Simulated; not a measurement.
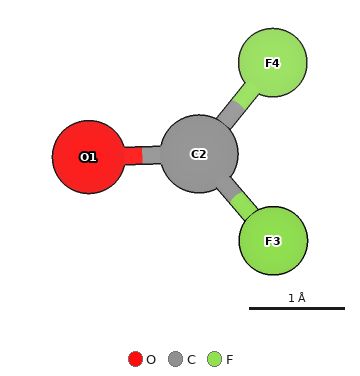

**Figure 1.** The input geometry (ball-and-stick view, seen at a tilt; atoms are numbered from 1 in the order of the input).

## Run report: CF$_{2}$O, single-point calculation

CF$_{2}$O, computed with r2SCAN50/aug-cc-pVDZ, RKS, dispersion D3(BJ)-ATM.

### The input
```yaml
basis:
  gaussian: {orbitals: aug-cc-pVDZ}
crystal:
  periodic: [false, false, false]
  atoms:
    - symbol: O
      position_ang: [0.289310, 0.742160, 0.102570]
    - symbol: C
      position_ang: [-0.158950, 1.796790, -0.090990]
    - symbol: F
      position_ang: [-0.018130, 2.516660, -1.178800]
    - symbol: F
      position_ang: [-0.900180, 2.492500, 0.738090]
hamiltonian: {xc: {name: r2SCAN50}, dispersion: d3bjatm}
```

Command:
```bash
dft run run.yaml --threads 1 --pin off --max-ram 2610MiB --events-out events.jsonl --progress --plain --runs-dir runs
```

### The program's output
```
Functional definition: r2SCAN50
  name "r2SCAN50"
  parameter a = 0.5
  parameter k0 = 0.174
  parameter k1 = 0.065
  parameter a1 = 4.9479
  exchange = (1 - a)*r2scan_x(k0 = k0, k1 = k1, a1 = a1) + a*exact_x
  correlation = r2scan_c
834 factors; their error is unknown
mean field evaluation 1: about -8509.0055 eV, gradient 4.7e1 eV
mean field evaluation 2: about -8506.6523 eV, gradient 6.0e1 eV
mean field evaluation 4: about -8512.5491 eV, gradient 2.1e0 eV
mean field evaluation 8: about -8512.5609 eV, gradient 2.0e-2 eV
mean field evaluation 16: about -8512.6828 eV, gradient 6.8e-5 eV
mean field -8512.68275348 eV, -312.8353210868 hartree, gradient 6.8e-5 eV, S^2 0.000000; 0 other end points of the search recorded, 0 dependent functions left out
reference -8512.68276265 eV, -312.8353214237 hartree; 16, 16 occupied and 76, 76 virtual orbitals, 834 factors
Total energy: -8512.69383781 eV, -312.8357284284 hartree
```

### Summary

```csv
quantity,value
outcome,converged
total energy,−312.835728 hartree
SCF energy,−312.835321 hartree
dispersion energy,−0.000407 hartree
basis functions,92
SCF solution under orbital rotations,stable
hardware,"1 thread of Intel Xeon @ 2.70GHz, 189 GiB of memory available, shared host"
wall time,3.6 s
peak memory,0.17 GiB
```
